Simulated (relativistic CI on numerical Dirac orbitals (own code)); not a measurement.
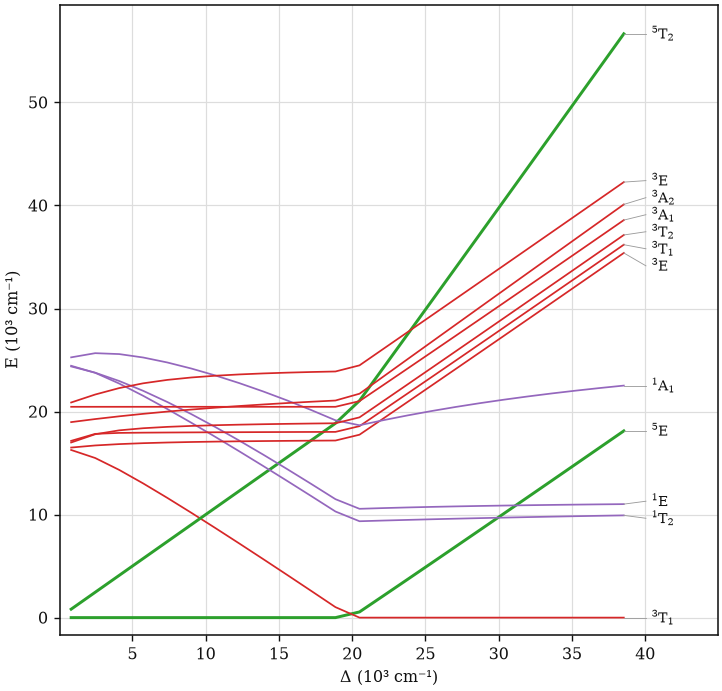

Energies of the terms of d⁴ in an octahedral field as Δ is swept, with B = 820 cm⁻¹, C = 3,270 cm⁻¹. Parametric ligand-field model of a d shell (Racah B and C, crystal field, no spin-orbit coupling), computed by exact diagonalisation. Parity subscripts are left off.

Question: What does the diagram show?

Answer: The ground state changes: ⁵E from Δ = 820 cm⁻¹, then ³T₁ from Δ = 20,500 cm⁻¹. This is a change of spin, from S = 2.0 to S = 1.0, between Δ = 18,860 cm⁻¹ and Δ = 20,500 cm⁻¹. At Δ = 31,980 cm⁻¹ the lowest spin-allowed transitions from ³T₁ go to ³E at 28,900 cm⁻¹ (346 nm), ³T₁ at 29,700 cm⁻¹ (336 nm) and ³T₂ at 30,700 cm⁻¹ (326 nm).
